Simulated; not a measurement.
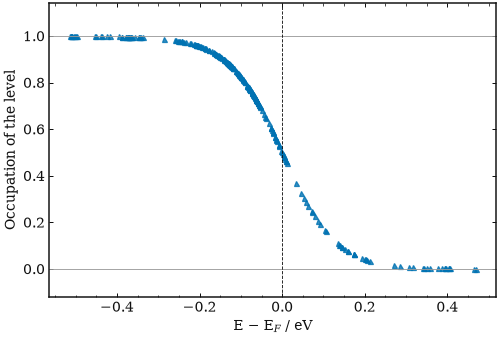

Occupations of the one-electron levels of the k mesh against their energy, from a run on Dy₂Al₃Si₂, space group P1 (No. 1), 7 atoms in the cell, with the program.

Which smearing scheme was used (Fermi-Dirac, Gaussian, Methfessel-Paxton or cold), and about what width?

Fermi-Dirac smearing with a width of 0.064 eV. The occupations stay between 0 and 1 and have long exponential tails; the slope at the Fermi level is 1/(4 × width).

Time and hardware: the run behind this (7 atoms in its input) needed 3.1 min of wall time on one thread of Intel Xeon 6975P-C (Granite Rapids). The host was shared, so the time is rough. The program was a development build.
